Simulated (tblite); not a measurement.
**C₃H₅SSe: geometry relaxation**

- system: C₃H₅SSe, multiplicity 2
- method: GFN2-xTB geometry optimisation, gas phase (tblite 0.8.0)

It belongs to a series of runs on one base structure; here: H removed from sp3 C.

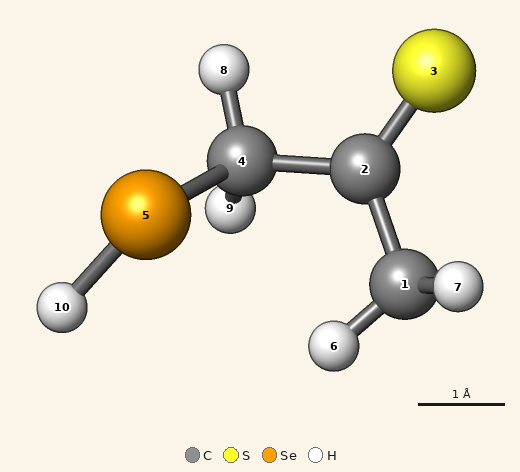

Fig. 1: The starting structure (ball-and-stick view, seen at a tilt; atoms are numbered from 1 in the order of the input). Bond lengths as drawn: C–C 1.48 to 1.51 Å, C–H 1.10 to 1.13 Å, C–S 1.41 Å, C–Se 1.91 Å and H–Se 1.51 Å.

**Input file**
```
{"job": {"kind": "relax", "xc": "GFN2-xTB", "basis": "xTB"}, "charge": 0, "multiplicity": 2}
C     -1.416900    -0.566200    -0.522600
C     -0.746500     0.681500    -0.105000
S     -1.256100     1.968200    -0.371700
C      0.552400     0.507000     0.650800
Se     1.774400    -0.448900    -0.466700
H     -0.782700    -1.446800    -0.320400
H     -1.834200    -0.530300    -1.549300
H      0.950300     1.520700     0.877700
H      0.369400     0.006300     1.646300
H      2.398800    -1.686800     0.138500
```

The first line tells a small driver script what to run in tblite; the rest is the geometry in Å.

Run as:
```bash
OMP_NUM_THREADS=1 python <driver script> task.json out
```

**What the program printed**
```
step      E/eV     max force
  0    -413.85620   18.043
  1    -415.78888    3.708
  2    -416.05528    2.199
  3    -416.32539    1.224
  4    -416.39088    1.202
  5    -416.45789    0.832
  6    -416.48714    0.528
  7    -416.52345    0.540
  8    -416.55407    0.723
  9    -416.58838    0.650
 10    -416.62222    0.611
 11    -416.64977    0.506
 12    -416.66837    0.582
 13    -416.68720    0.561
 14    -416.69853    0.314
 15    -416.70532    0.219
 16    -416.70888    0.199
 17    -416.71101    0.156
 18    -416.71287    0.159
 19    -416.71473    0.144
 20    -416.71623    0.115
 21    -416.71767    0.104
 22    -416.71901    0.114
 23    -416.72016    0.120
 24    -416.72103    0.085
 25    -416.72171    0.066
 26    -416.72229    0.057
 27    -416.72280    0.068
 28    -416.72323    0.063
 29    -416.72360    0.058
 30    -416.72405    0.070
 31    -416.72475    0.081
 32    -416.72565    0.098
 33    -416.72663    0.098
 34    -416.72767    0.100
 35    -416.72904    0.125
 36    -416.73140    0.166
 37    -416.73503    0.222
 38    -416.73869    0.228
 39    -416.72389    0.671
 40    -416.74367    0.149
 41    -416.74495    0.120
 42    -416.74738    0.134
 43    -416.74841    0.111
 44    -416.75086    0.106
 45    -416.75191    0.118
 46    -416.75420    0.118
 47    -416.75575    0.120
 48    -416.75731    0.131
 49    -416.75808    0.100
 50    -416.75867    0.064
 51    -416.75905    0.049
 52    -416.75949    0.056
 53    -416.75985    0.061
 54    -416.76018    0.043
 55    -416.76034    0.027
 56    -416.76043    0.027
 57    -416.76051    0.024
 58    -416.76059    0.024
 59    -416.76064    0.016
 60    -416.76068    0.012
 61    -416.76070    0.015
 62    -416.76072    0.018
 63    -416.76075    0.021
 64    -416.76078    0.021
 65    -416.76081    0.019
 66    -416.76087    0.020
 67    -416.76096    0.028
 68    -416.76118    0.046
 69    -416.76158    0.069
 70    -416.76217    0.089
 71    -416.76287    0.089
 72    -416.76375    0.071
 73    -416.76479    0.078
 74    -416.76648    0.079
 75    -416.76792    0.069
 76    -416.76602    0.252
 77    -416.76913    0.136
 78    -416.76898    0.201
 79    -416.77151    0.072
 80    -416.77203    0.065
 81    -416.77276    0.066
 82    -416.77369    0.074
 83    -416.77510    0.078
 84    -416.77647    0.070
 85    -416.77741    0.070
 86    -416.77771    0.059
 87    -416.77785    0.042
 88    -416.77794    0.032
 89    -416.77800    0.023
 90    -416.77819    0.036
 91    -416.77846    0.061
 92    -416.77866    0.040
 93    -416.77872    0.014
 94    -416.77873    0.013
 95    -416.77875    0.019
 96    -416.77877    0.013
 97    -416.77879    0.008
```

**Trajectory as extended XYZ (Å, eV, eV/Å), 10 of the 98 frames kept, from step=0 to step=97**
```
10
Properties=species:S:1:pos:R:3:forces:R:3 step=0 energy=-413.85620
C    -1.4169   -0.5662   -0.5226    2.3660   0.6490  -0.7620
C    -0.7465    0.6815   -0.1050    4.5470 -16.8230   2.6760
S    -1.2561    1.9682   -0.3717   -6.4220  16.5090  -3.4310
C     0.5524    0.5070    0.6508   -0.3660  -0.0250   2.0970
Se    1.7744   -0.4489   -0.4667    1.2500  -0.6330  -1.0130
H    -0.7827   -1.4468   -0.3204   -0.8350   0.1490  -0.0440
H    -1.8342   -0.5303   -1.5493   -0.2530  -0.1010   1.2010
H     0.9503    1.5207    0.8777    0.0800  -0.5270  -0.1710
H     0.3694    0.0063    1.6463    0.2470   0.1870  -0.8920
H     2.3988   -1.6868    0.1385   -0.6140   0.6140   0.3390
10
Properties=species:S:1:pos:R:3:forces:R:3 step=11 energy=-416.64977
C    -1.2238   -0.5503   -0.7010    0.0090   0.0400   0.3710
C    -0.6629    0.5564   -0.1772    0.0330  -0.1780   0.2590
S    -1.3420    2.0973   -0.4318   -0.0320   0.3100  -0.0590
C     0.5976    0.4753    0.6609   -0.3820   0.1900  -0.1730
Se    1.9600   -0.3627   -0.4749    0.4750  -0.0830  -0.1530
H    -0.8506   -1.5121   -0.3982    0.0760  -0.1890  -0.1960
H    -2.1025   -0.5212   -1.3185    0.0200   0.0700   0.0280
H     0.9736    1.4690    0.9161   -0.1280  -0.0130  -0.0120
H     0.4716   -0.1041    1.5785   -0.0340  -0.0320  -0.1630
H     2.1879   -1.5430    0.3235   -0.0380  -0.1140   0.0970
10
Properties=species:S:1:pos:R:3:forces:R:3 step=22 energy=-416.71901
C    -1.2543   -0.5574   -0.6568   -0.0400  -0.0420  -0.0530
C    -0.6617    0.5466   -0.1791   -0.0430  -0.0180  -0.0240
S    -1.3256    2.1094   -0.4439   -0.0270   0.0600  -0.0110
C     0.5991    0.4876    0.6179    0.1060  -0.0380  -0.0010
Se    2.0964   -0.3310   -0.4080    0.0540   0.0100  -0.0090
H    -0.8278   -1.5327   -0.4935    0.0180  -0.0320   0.0110
H    -2.1662   -0.5028   -1.2224   -0.0260  -0.0010   0.0030
H     0.9282    1.4860    0.9013    0.0120   0.0080   0.0520
H     0.4850   -0.1422    1.4994   -0.0390   0.0780   0.0730
H     2.1357   -1.5589    0.3625   -0.0150  -0.0240  -0.0400
10
Properties=species:S:1:pos:R:3:forces:R:3 step=32 energy=-416.72565
C    -1.2523   -0.5659   -0.6594    0.0060  -0.0100  -0.0120
C    -0.6527    0.5368   -0.1876   -0.0560   0.0380   0.0060
S    -1.3244    2.1021   -0.4456   -0.0060  -0.0090  -0.0070
C     0.6041    0.4935    0.6219    0.0870  -0.0160  -0.0180
Se    2.1422   -0.3040   -0.3569   -0.0050  -0.0400   0.0210
H    -0.8288   -1.5442   -0.5149    0.0680  -0.0480   0.0520
H    -2.1788   -0.5128   -1.1994   -0.0290   0.0390  -0.0480
H     0.9322    1.4953    0.8939   -0.0380   0.0700   0.0070
H     0.4654   -0.0975    1.5259    0.0280  -0.0390   0.0370
H     2.1019   -1.5987    0.2997   -0.0540   0.0150  -0.0390
10
Properties=species:S:1:pos:R:3:forces:R:3 step=43 energy=-416.74841
C    -1.1900   -0.6016   -0.6517    0.0150   0.0330   0.0510
C    -0.6245    0.5103   -0.1627   -0.0130   0.0680  -0.0010
S    -1.3499    2.0476   -0.4574    0.0590   0.0290   0.0110
C     0.6214    0.5332    0.6685    0.0290  -0.0040  -0.0220
Se    2.1919   -0.2791   -0.2275   -0.0430  -0.0670   0.0180
H    -0.7900   -1.5830   -0.4669    0.0800  -0.0320  -0.0040
H    -2.0864   -0.5283   -1.2382   -0.0630  -0.0880  -0.0240
H     0.9223    1.5621    0.8717    0.0050   0.0010   0.0120
H     0.4954    0.0065    1.6158   -0.0510  -0.0200  -0.0110
H     1.8188   -1.6629    0.0258   -0.0170   0.0800  -0.0290
10
Properties=species:S:1:pos:R:3:forces:R:3 step=54 energy=-416.76018
C    -1.1542   -0.6124   -0.6373    0.0010   0.0170   0.0130
C    -0.6178    0.5212   -0.1647    0.0380  -0.0050   0.0200
S    -1.3251    2.0607   -0.4660   -0.0210  -0.0030  -0.0250
C     0.6200    0.5455    0.6823    0.0000   0.0120   0.0190
Se    2.1837   -0.2965   -0.1814    0.0070  -0.0030   0.0000
H    -0.7041   -1.5720   -0.4362   -0.0150   0.0140  -0.0070
H    -2.0531   -0.5983   -1.2259   -0.0110  -0.0180  -0.0010
H     0.9305    1.5727    0.8802    0.0020   0.0040   0.0150
H     0.4627    0.0316    1.6335   -0.0100  -0.0020  -0.0200
H     1.6663   -1.6479   -0.1071    0.0100  -0.0150  -0.0130
10
Properties=species:S:1:pos:R:3:forces:R:3 step=65 energy=-416.76081
C    -1.1543   -0.6106   -0.6326   -0.0030   0.0030  -0.0010
C    -0.6156    0.5249   -0.1666    0.0030  -0.0030   0.0040
S    -1.3276    2.0604   -0.4813    0.0110  -0.0080  -0.0040
C     0.6191    0.5476    0.6841    0.0090  -0.0060   0.0060
Se    2.1867   -0.2966   -0.1732    0.0140   0.0060  -0.0120
H    -0.7034   -1.5695   -0.4317   -0.0090   0.0050   0.0080
H    -2.0554   -0.6017   -1.2186    0.0030  -0.0010   0.0000
H     0.9335    1.5720    0.8905   -0.0110   0.0050  -0.0050
H     0.4563    0.0283    1.6305   -0.0140  -0.0090   0.0070
H     1.6696   -1.6503   -0.1237   -0.0030   0.0070  -0.0020
10
Properties=species:S:1:pos:R:3:forces:R:3 step=75 energy=-416.76792
C    -1.1976   -0.6141   -0.5421    0.0070  -0.0290   0.0090
C    -0.5897    0.5302   -0.1938    0.0210  -0.0520   0.0070
S    -1.1135    2.0680   -0.7528    0.0230  -0.0110  -0.0280
C     0.5936    0.5113    0.7236   -0.0180   0.0250   0.0530
Se    2.2223   -0.1511   -0.1899   -0.0190  -0.0250   0.0210
H    -0.8569   -1.5536   -0.1354   -0.0210  -0.0200  -0.0580
H    -2.0322   -0.6401   -1.2172   -0.0480   0.0440   0.0230
H     0.8474    1.5100    1.0824    0.0000  -0.0170  -0.0310
H     0.4187   -0.1534    1.5717    0.0260   0.0270   0.0170
H     1.7168   -1.5025   -0.3690    0.0280   0.0590  -0.0130
10
Properties=species:S:1:pos:R:3:forces:R:3 step=86 energy=-416.77771
C    -1.2495   -0.6215   -0.5022   -0.0150  -0.0570  -0.0040
C    -0.5700    0.4939   -0.1999    0.0250   0.0120   0.0020
S    -0.9646    2.0138   -0.9045   -0.0120   0.0270   0.0090
C     0.5850    0.4832    0.7498   -0.0030  -0.0040  -0.0090
Se    2.2633   -0.0626   -0.1516    0.0260   0.0100   0.0190
H    -0.9861   -1.5712   -0.0647   -0.0210   0.0120   0.0100
H    -2.0806   -0.6037   -1.1843    0.0120  -0.0020   0.0050
H     0.7903    1.4800    1.1407    0.0050   0.0150   0.0020
H     0.4258   -0.2133    1.5749   -0.0140   0.0000  -0.0190
H     1.7954   -1.3939   -0.4807   -0.0040  -0.0140  -0.0140
10
Properties=species:S:1:pos:R:3:forces:R:3 step=97 energy=-416.77879
C    -1.2622   -0.6230   -0.4855    0.0000  -0.0070  -0.0040
C    -0.5599    0.4860   -0.2100   -0.0030   0.0000   0.0010
S    -0.9211    1.9983   -0.9496   -0.0020   0.0040   0.0000
C     0.5827    0.4745    0.7531    0.0000  -0.0020   0.0030
Se    2.2836   -0.0441   -0.1228    0.0050   0.0000   0.0000
H    -1.0289   -1.5631   -0.0128   -0.0040   0.0000   0.0010
H    -2.0850   -0.6075   -1.1771    0.0010   0.0010   0.0000
H     0.7739    1.4679    1.1608    0.0030   0.0040  -0.0010
H     0.4139   -0.2351    1.5646   -0.0010   0.0000   0.0000
H     1.8118   -1.3492   -0.5434   -0.0010   0.0000   0.0000
```

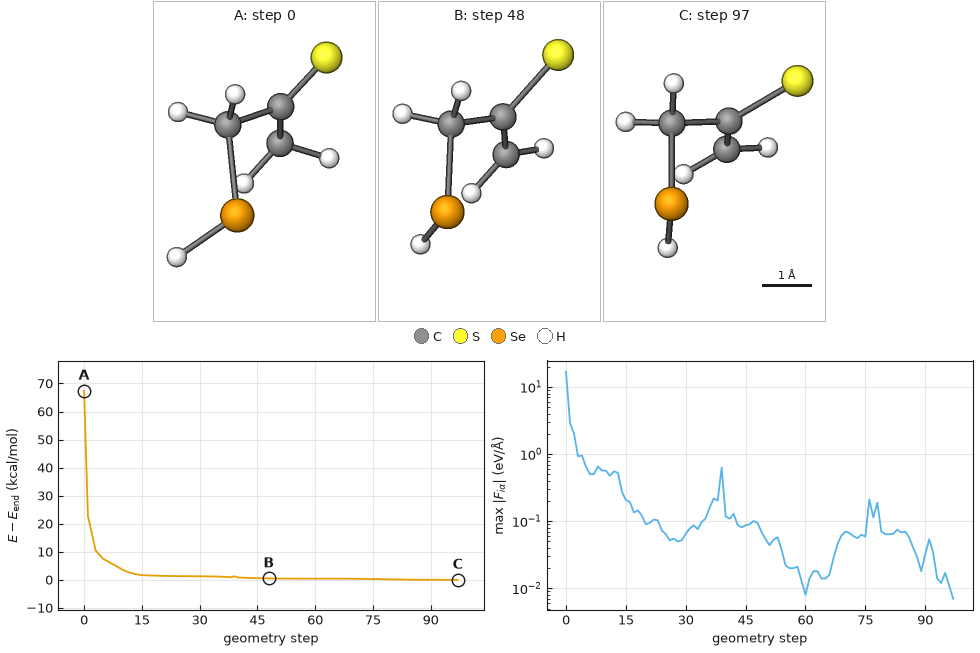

Fig. 2: Frames of the relaxation (ball-and-stick view, seen at a tilt) above the curves, on which the letters mark them (steps are counted from 0).

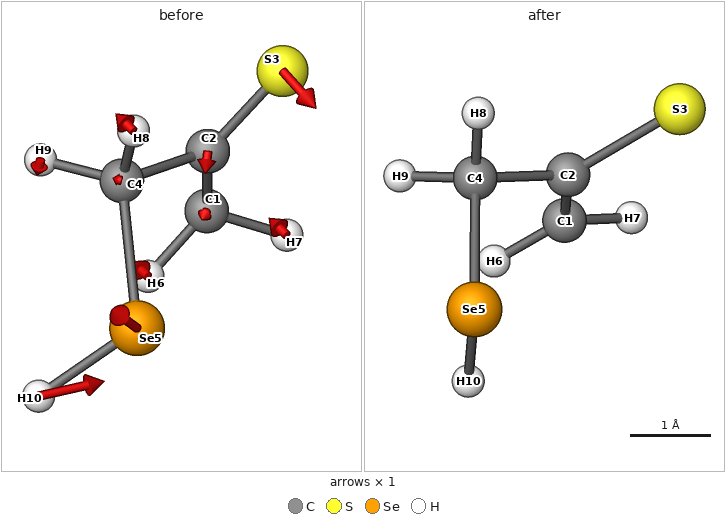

Fig. 3: Before (left) and after (right) the relaxation, at one scale (ball-and-stick view, seen at a tilt). The red arrows give the displacements, at true length. The atom that moves furthest after the best rigid fit is H10 (0.91 Å). By element the largest moves are H 0.91 Å, Se 0.77 Å, S 0.71 Å, C 0.30 Å. Among the contacts that change: C2–S3 1.409 → 1.722 Å, C1–C2 1.477 → 1.341 Å, C4–Se5 1.912 → 1.982 Å, Se5–H10 1.513 → 1.450 Å. Among the angles that change: C4–Se5–H10 116.0° → 94.8°, C2–C1–H6 111.2° → 121.2°, C2–C1–H7 113.9° → 121.4°. Over 97 geometry steps the energy falls by 67.4 kcal/mol. The largest force component goes from 17 to 0.007 eV/Å. (Atoms are counted from 1 in the order of the input.)

**Summary**

```tsv
quantity	value
outcome	converged
total energy	−416.7788 eV
hardware	1 CPU thread, shared host
peak memory	0.18 GiB
```

The GFN2-xTB geometry optimisation behind this (10 atoms in its input) needed 0.48 s on one thread of Arm Neoverse V2. The machine was shared with other jobs.
